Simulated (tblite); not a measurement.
**Run report: C4H10O2, geometry relaxation**

- system: C4H10O2, SMILES COCCOC
- method: GFN2-xTB geometry optimisation, gas phase (tblite 0.8.0)

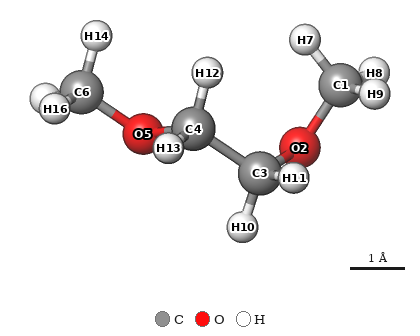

Fig. 1: The starting structure (ball-and-stick view, seen at a tilt; atoms are numbered from 1 in the order of the input). Bond lengths as drawn: C–C 1.54 Å, C–H 1.09 to 1.11 Å and C–O 1.42 to 1.43 Å.

**Key numbers**

| quantity | value |
| --- | --- |
| outcome | converged |
| total energy | −592.3630 eV |
| hardware | 1 CPU thread, shared host |
| peak memory | 0.18 GiB |

**The input**
```
{"job": {"xc": "GFN2-xTB", "basis": "xTB", "kind": "relax"}, "charge": 0, "multiplicity": 1}
C      2.255300     0.873000     0.478900
O      1.569900     0.464000    -0.708700
C      0.875700    -0.779400    -0.548900
C     -0.423900    -0.643500     0.256800
O     -1.376100     0.141000    -0.440500
C     -2.582300     0.313500     0.285900
H      1.534400     1.159900     1.255100
H      2.853400     1.761600     0.240700
H      2.921400     0.087700     0.844800
H      0.612100    -1.107700    -1.561600
H      1.528500    -1.528500    -0.112700
H     -0.233000    -0.195300     1.241300
H     -0.851100    -1.648500     0.431500
H     -2.375100     0.837400     1.225900
H     -3.268000     0.926900    -0.307400
H     -3.048700    -0.653100     0.500600
```

The first line tells a small driver script what to run in tblite; the rest is the geometry in Å.

Launch command:
```bash
OMP_NUM_THREADS=1 python <driver script> task.json out
```

**Output**
```
step      E/eV     max force
  0    -592.29024    1.191
  1    -592.32332    0.309
  2    -592.33330    0.285
  3    -592.34406    0.261
  4    -592.35189    0.242
  5    -592.35619    0.140
  6    -592.35821    0.106
  7    -592.35918    0.095
  8    -592.35961    0.057
  9    -592.35984    0.044
 10    -592.36003    0.047
 11    -592.36026    0.048
 12    -592.36056    0.056
 13    -592.36089    0.045
 14    -592.36119    0.046
 15    -592.36146    0.044
 16    -592.36168    0.043
 17    -592.36185    0.038
 18    -592.36185    0.038
 19    -592.36192    0.033
 20    -592.36203    0.020
 21    -592.36206    0.017
 22    -592.36212    0.013
 23    -592.36214    0.014
 24    -592.36216    0.015
 25    -592.36218    0.014
 26    -592.36221    0.014
 27    -592.36223    0.016
 28    -592.36226    0.017
 29    -592.36231    0.021
 30    -592.36235    0.019
 31    -592.36238    0.012
 32    -592.36240    0.011
 33    -592.36241    0.009
 34    -592.36243    0.009
 35    -592.36244    0.010
 36    -592.36246    0.014
 37    -592.36248    0.017
 38    -592.36250    0.015
 39    -592.36252    0.011
 40    -592.36254    0.011
 41    -592.36256    0.013
 42    -592.36259    0.017
 43    -592.36262    0.015
 44    -592.36264    0.011
 45    -592.36266    0.012
 46    -592.36268    0.012
 47    -592.36270    0.011
 48    -592.36272    0.013
 49    -592.36275    0.015
 50    -592.36277    0.015
 51    -592.36280    0.018
 52    -592.36284    0.019
 53    -592.36288    0.013
 54    -592.36291    0.012
 55    -592.36293    0.010
 56    -592.36295    0.007
 57    -592.36296    0.006
 58    -592.36296    0.007
 59    -592.36297    0.007
 60    -592.36298    0.008
 61    -592.36299    0.007
 62    -592.36300    0.006
 63    -592.36300    0.007
 64    -592.36301    0.007
 65    -592.36302    0.005
 66    -592.36302    0.003
```

**Trajectory as extended XYZ (Å, eV, eV/Å), 12 frames, from step=0 to step=66**
```
16
Properties=species:S:1:pos:R:3:forces:R:3 step=0 energy=-592.29024
C     2.2553    0.8730    0.4789   -0.3960   0.2500  -0.4970
O     1.5699    0.4640   -0.7087    0.2280  -0.6090   0.7100
C     0.8757   -0.7794   -0.5489   -0.2610   1.0310  -0.5370
C    -0.4239   -0.6435    0.2568   -0.3560  -0.1010   0.0140
O    -1.3761    0.1410   -0.4405   -0.1380  -0.0480   0.0660
C    -2.5823    0.3135    0.2859    0.4100   0.1110  -0.1700
H     1.5344    1.1599    1.2551    0.1470  -0.1170   0.0290
H     2.8534    1.7616    0.2407   -0.2000  -0.2680  -0.1710
H     2.9214    0.0877    0.8448   -0.0490  -0.0720   0.0290
H     0.6121   -1.1077   -1.5616    0.0500   0.2070   0.0560
H     1.5285   -1.5285   -0.1127    0.1530  -0.1740   0.3350
H    -0.2330   -0.1953    1.2413    0.0820   0.0350   0.0550
H    -0.8511   -1.6485    0.4315    0.1410   0.0080  -0.0200
H    -2.3751    0.8374    1.2259   -0.0780  -0.0410   0.1080
H    -3.2680    0.9269   -0.3074    0.2980  -0.1790  -0.0430
H    -3.0487   -0.6531    0.5006   -0.0320  -0.0330   0.0350
16
Properties=species:S:1:pos:R:3:forces:R:3 step=6 energy=-592.35821
C     2.2397    0.8684    0.4733    0.0120   0.0090  -0.0190
O     1.5859    0.4425   -0.6955   -0.0730   0.0350   0.0690
C     0.8614   -0.7517   -0.5529    0.0350   0.0370  -0.0490
C    -0.4344   -0.6408    0.2573    0.0270  -0.0210   0.0140
O    -1.3778    0.1337   -0.4398    0.0140  -0.0030   0.0610
C    -2.5629    0.3123    0.2886   -0.0200  -0.0010  -0.0230
H     1.5426    1.1502    1.2699   -0.0130   0.0120  -0.0270
H     2.8274    1.7399    0.1957    0.0110   0.0310  -0.0230
H     2.9082    0.0864    0.8526    0.0360  -0.0370   0.0360
H     0.6159   -1.0608   -1.5695   -0.0410   0.0120  -0.0410
H     1.4991   -1.5153   -0.0839   -0.0140  -0.0880   0.0310
H    -0.2294   -0.1935    1.2425   -0.0150   0.0050   0.0140
H    -0.8311   -1.6564    0.4271    0.0300   0.0050   0.0000
H    -2.3810    0.8308    1.2395    0.0240   0.0020  -0.0170
H    -3.2263    0.9121   -0.3280   -0.0050   0.0470  -0.0430
H    -3.0449   -0.6490    0.5048   -0.0080  -0.0460   0.0170
16
Properties=species:S:1:pos:R:3:forces:R:3 step=12 energy=-592.36056
C     2.2424    0.8699    0.4748   -0.0090   0.0030  -0.0040
O     1.5780    0.4459   -0.6871    0.0110  -0.0040  -0.0540
C     0.8599   -0.7512   -0.5532   -0.0020  -0.0140  -0.0010
C    -0.4330   -0.6429    0.2621    0.0260  -0.0210   0.0080
O    -1.3752    0.1319   -0.4348    0.0120  -0.0300   0.0010
C    -2.5642    0.3107    0.2859   -0.0020   0.0080   0.0050
H     1.5450    1.1555    1.2679   -0.0060   0.0290   0.0470
H     2.8284    1.7409    0.1898    0.0150   0.0040  -0.0050
H     2.9101    0.0866    0.8559    0.0180  -0.0090   0.0110
H     0.6082   -1.0510   -1.5733   -0.0160   0.0230   0.0250
H     1.4910   -1.5264   -0.0878    0.0010   0.0070  -0.0280
H    -0.2286   -0.1952    1.2479   -0.0070  -0.0130  -0.0030
H    -0.8228   -1.6609    0.4291   -0.0160   0.0040   0.0150
H    -2.3804    0.8309    1.2349   -0.0070   0.0100   0.0140
H    -3.2200    0.9156   -0.3356   -0.0100  -0.0040  -0.0150
H    -3.0464   -0.6514    0.5053   -0.0070   0.0080  -0.0150
16
Properties=species:S:1:pos:R:3:forces:R:3 step=18 energy=-592.36185
C     2.2432    0.8733    0.4763    0.0150  -0.0030   0.0090
O     1.5772    0.4456   -0.6848   -0.0010   0.0020   0.0250
C     0.8575   -0.7515   -0.5526    0.0000  -0.0060  -0.0020
C    -0.4301   -0.6500    0.2706   -0.0120   0.0060  -0.0010
O    -1.3718    0.1220   -0.4306   -0.0070   0.0130   0.0000
C    -2.5639    0.3109    0.2828   -0.0040  -0.0070   0.0020
H     1.5517    1.1695    1.2738    0.0100  -0.0130  -0.0260
H     2.8340    1.7400    0.1854   -0.0040  -0.0050  -0.0070
H     2.9119    0.0905    0.8590   -0.0160   0.0010   0.0100
H     0.5917   -1.0360   -1.5722   -0.0090   0.0020  -0.0180
H     1.4883   -1.5366   -0.1060    0.0340   0.0160  -0.0040
H    -0.2272   -0.2018    1.2557    0.0030   0.0030   0.0060
H    -0.8198   -1.6679    0.4385   -0.0030  -0.0040   0.0090
H    -2.3840    0.8340    1.2317   -0.0080  -0.0030  -0.0070
H    -3.2146    0.9154   -0.3457    0.0150  -0.0070  -0.0020
H    -3.0518   -0.6486    0.4998   -0.0130   0.0040   0.0070
16
Properties=species:S:1:pos:R:3:forces:R:3 step=24 energy=-592.36216
C     2.2443    0.8721    0.4763   -0.0020   0.0020   0.0040
O     1.5764    0.4464   -0.6842    0.0040   0.0040   0.0040
C     0.8578   -0.7514   -0.5531    0.0020   0.0050  -0.0010
C    -0.4300   -0.6503    0.2713    0.0000   0.0010   0.0030
O    -1.3720    0.1220   -0.4295   -0.0030  -0.0050   0.0000
C    -2.5648    0.3101    0.2830   -0.0010   0.0010   0.0000
H     1.5519    1.1686    1.2719    0.0030   0.0040  -0.0020
H     2.8348    1.7384    0.1837    0.0050  -0.0100   0.0040
H     2.9105    0.0886    0.8621   -0.0110   0.0030  -0.0100
H     0.5907   -1.0345   -1.5733   -0.0020  -0.0010  -0.0010
H     1.4946   -1.5328   -0.1081   -0.0030  -0.0020  -0.0050
H    -0.2266   -0.2013    1.2559    0.0060   0.0020   0.0060
H    -0.8208   -1.6674    0.4406    0.0050  -0.0050   0.0040
H    -2.3863    0.8338    1.2316   -0.0050   0.0010  -0.0010
H    -3.2129    0.9148   -0.3475    0.0010  -0.0030  -0.0010
H    -3.0550   -0.6482    0.5010    0.0000   0.0030  -0.0040
16
Properties=species:S:1:pos:R:3:forces:R:3 step=30 energy=-592.36235
C     2.2438    0.8722    0.4766    0.0030  -0.0050  -0.0070
O     1.5748    0.4497   -0.6843   -0.0100   0.0030  -0.0080
C     0.8577   -0.7491   -0.5541   -0.0010   0.0000  -0.0010
C    -0.4282   -0.6505    0.2746    0.0070  -0.0040  -0.0020
O    -1.3725    0.1185   -0.4270    0.0070   0.0010   0.0060
C    -2.5666    0.3092    0.2826   -0.0020  -0.0030  -0.0020
H     1.5524    1.1728    1.2713    0.0050   0.0080   0.0010
H     2.8423    1.7330    0.1850   -0.0010   0.0060   0.0000
H     2.9038    0.0838    0.8608    0.0040  -0.0120   0.0140
H     0.5883   -1.0318   -1.5741   -0.0050   0.0100   0.0050
H     1.4977   -1.5306   -0.1138   -0.0090  -0.0020   0.0040
H    -0.2222   -0.2000    1.2585   -0.0050   0.0010  -0.0100
H    -0.8159   -1.6687    0.4463    0.0040   0.0040   0.0020
H    -2.3920    0.8348    1.2308    0.0060  -0.0010  -0.0010
H    -3.2116    0.9132   -0.3514   -0.0040   0.0030  -0.0040
H    -3.0594   -0.6475    0.4998    0.0000  -0.0080   0.0030
16
Properties=species:S:1:pos:R:3:forces:R:3 step=36 energy=-592.36246
C     2.2446    0.8713    0.4763    0.0010   0.0040   0.0030
O     1.5732    0.4521   -0.6843    0.0010  -0.0080   0.0020
C     0.8572   -0.7473   -0.5548   -0.0070  -0.0040   0.0010
C    -0.4270   -0.6507    0.2762   -0.0040   0.0050   0.0010
O    -1.3723    0.1167   -0.4257   -0.0030  -0.0020  -0.0060
C    -2.5675    0.3078    0.2819    0.0020  -0.0020   0.0000
H     1.5552    1.1774    1.2705   -0.0070   0.0020   0.0070
H     2.8464    1.7298    0.1852    0.0130   0.0010  -0.0060
H     2.8995    0.0794    0.8629    0.0030  -0.0010   0.0010
H     0.5847   -1.0274   -1.5743    0.0000   0.0020  -0.0030
H     1.4968   -1.5299   -0.1160    0.0020   0.0020  -0.0050
H    -0.2205   -0.1982    1.2586   -0.0020   0.0030   0.0030
H    -0.8123   -1.6694    0.4501   -0.0010   0.0060  -0.0020
H    -2.3936    0.8343    1.2297    0.0010  -0.0020   0.0010
H    -3.2111    0.9119   -0.3540   -0.0010  -0.0040   0.0030
H    -3.0608   -0.6489    0.4995    0.0020  -0.0020   0.0000
16
Properties=species:S:1:pos:R:3:forces:R:3 step=42 energy=-592.36259
C     2.2466    0.8711    0.4781    0.0030  -0.0040   0.0000
O     1.5733    0.4532   -0.6823    0.0060   0.0070   0.0020
C     0.8552   -0.7452   -0.5552    0.0080   0.0050  -0.0010
C    -0.4270   -0.6486    0.2776   -0.0030   0.0010  -0.0020
O    -1.3736    0.1139   -0.4273   -0.0040   0.0060  -0.0020
C    -2.5683    0.3044    0.2808   -0.0030   0.0000   0.0010
H     1.5584    1.1856    1.2710    0.0110   0.0010  -0.0130
H     2.8571    1.7226    0.1824   -0.0050  -0.0070   0.0100
H     2.8948    0.0749    0.8679   -0.0050   0.0060   0.0000
H     0.5788   -1.0196   -1.5754    0.0060  -0.0050   0.0000
H     1.4951   -1.5300   -0.1213    0.0010  -0.0070  -0.0030
H    -0.2212   -0.1925    1.2585    0.0000   0.0050  -0.0010
H    -0.8105   -1.6670    0.4547   -0.0040  -0.0060   0.0040
H    -2.3936    0.8316    1.2281   -0.0040  -0.0010  -0.0020
H    -3.2126    0.9073   -0.3555   -0.0060  -0.0030   0.0060
H    -3.0600   -0.6528    0.4994   -0.0010   0.0010   0.0010
16
Properties=species:S:1:pos:R:3:forces:R:3 step=48 energy=-592.36272
C     2.2504    0.8699    0.4792    0.0000   0.0010   0.0020
O     1.5754    0.4550   -0.6811    0.0020  -0.0010  -0.0020
C     0.8544   -0.7421   -0.5563    0.0030  -0.0010  -0.0050
C    -0.4273   -0.6457    0.2784    0.0080   0.0020  -0.0040
O    -1.3766    0.1118   -0.4288   -0.0010  -0.0010   0.0050
C    -2.5711    0.3005    0.2801   -0.0060  -0.0010   0.0030
H     1.5644    1.1964    1.2683   -0.0080  -0.0030   0.0050
H     2.8707    1.7138    0.1836    0.0060   0.0000  -0.0050
H     2.8886    0.0689    0.8745    0.0020  -0.0060   0.0010
H     0.5760   -1.0126   -1.5769    0.0000   0.0000  -0.0040
H     1.4939   -1.5310   -0.1290   -0.0040   0.0030   0.0120
H    -0.2215   -0.1840    1.2569    0.0020  -0.0010  -0.0070
H    -0.8089   -1.6645    0.4613    0.0050   0.0100  -0.0040
H    -2.3969    0.8290    1.2265   -0.0020   0.0020   0.0030
H    -3.2184    0.9009   -0.3552   -0.0040   0.0020  -0.0040
H    -3.0604   -0.6574    0.5002   -0.0010  -0.0060   0.0040
16
Properties=species:S:1:pos:R:3:forces:R:3 step=54 energy=-592.36291
C     2.2561    0.8675    0.4814   -0.0030  -0.0040  -0.0060
O     1.5827    0.4556   -0.6812   -0.0070  -0.0020  -0.0040
C     0.8546   -0.7377   -0.5598   -0.0090   0.0020   0.0070
C    -0.4268   -0.6387    0.2756   -0.0050   0.0040   0.0040
O    -1.3832    0.1114   -0.4305    0.0050   0.0060  -0.0020
C    -2.5774    0.2949    0.2813    0.0060  -0.0020  -0.0030
H     1.5693    1.2069    1.2649   -0.0010  -0.0050  -0.0030
H     2.8890    1.7018    0.1842    0.0010  -0.0050   0.0030
H     2.8814    0.0599    0.8840    0.0000   0.0020   0.0020
H     0.5758   -1.0055   -1.5813    0.0070   0.0010   0.0080
H     1.4890   -1.5300   -0.1304   -0.0030   0.0060  -0.0050
H    -0.2191   -0.1718    1.2509    0.0020   0.0050   0.0020
H    -0.8050   -1.6572    0.4656    0.0040   0.0000  -0.0050
H    -2.4039    0.8263    1.2264   -0.0010  -0.0030  -0.0020
H    -3.2293    0.8911   -0.3538    0.0020  -0.0070   0.0020
H    -3.0607   -0.6657    0.5042    0.0010   0.0020   0.0020
16
Properties=species:S:1:pos:R:3:forces:R:3 step=60 energy=-592.36298
C     2.2574    0.8660    0.4814    0.0010   0.0000   0.0020
O     1.5838    0.4562   -0.6817    0.0050   0.0040   0.0000
C     0.8537   -0.7356   -0.5601    0.0050   0.0020  -0.0010
C    -0.4268   -0.6354    0.2756   -0.0030   0.0020  -0.0010
O    -1.3843    0.1126   -0.4308   -0.0020   0.0050  -0.0030
C    -2.5786    0.2928    0.2813    0.0000   0.0000   0.0000
H     1.5704    1.2090    1.2630    0.0020  -0.0010  -0.0010
H     2.8954    1.6967    0.1849   -0.0040  -0.0030   0.0020
H     2.8786    0.0564    0.8869   -0.0050   0.0000  -0.0060
H     0.5761   -1.0032   -1.5817   -0.0050  -0.0020   0.0000
H     1.4870   -1.5285   -0.1312    0.0040  -0.0020   0.0020
H    -0.2186   -0.1664    1.2498    0.0000  -0.0010   0.0030
H    -0.8032   -1.6542    0.4661   -0.0030  -0.0020   0.0050
H    -2.4061    0.8250    1.2261   -0.0010   0.0020  -0.0010
H    -3.2330    0.8862   -0.3536    0.0020  -0.0020   0.0000
H    -3.0595   -0.6686    0.5056    0.0050  -0.0020  -0.0010
16
Properties=species:S:1:pos:R:3:forces:R:3 step=66 energy=-592.36302
C     2.2584    0.8646    0.4815    0.0000   0.0000   0.0000
O     1.5851    0.4575   -0.6826   -0.0030  -0.0010   0.0010
C     0.8536   -0.7334   -0.5606   -0.0010  -0.0010  -0.0010
C    -0.4265   -0.6321    0.2759    0.0020  -0.0010   0.0010
O    -1.3845    0.1148   -0.4309    0.0010  -0.0010   0.0020
C    -2.5794    0.2910    0.2811    0.0000   0.0000  -0.0010
H     1.5716    1.2106    1.2618    0.0000  -0.0010   0.0020
H     2.9008    1.6922    0.1866    0.0010   0.0010  -0.0010
H     2.8743    0.0514    0.8874    0.0030   0.0000   0.0010
H     0.5739   -1.0012   -1.5816    0.0000   0.0010  -0.0010
H     1.4868   -1.5269   -0.1321   -0.0010  -0.0010   0.0000
H    -0.2185   -0.1621    1.2498    0.0030   0.0010   0.0000
H    -0.8027   -1.6508    0.4685   -0.0020   0.0020  -0.0010
H    -2.4088    0.8249    1.2253   -0.0020   0.0010  -0.0010
H    -3.2362    0.8810   -0.3543   -0.0020   0.0000  -0.0010
H    -3.0557   -0.6725    0.5062    0.0010   0.0000   0.0000
```

The GFN2-xTB geometry optimisation behind this (16 atoms in its input) needed 0.15 s on one thread of AMD EPYC 9B45. The machine was shared with other jobs.
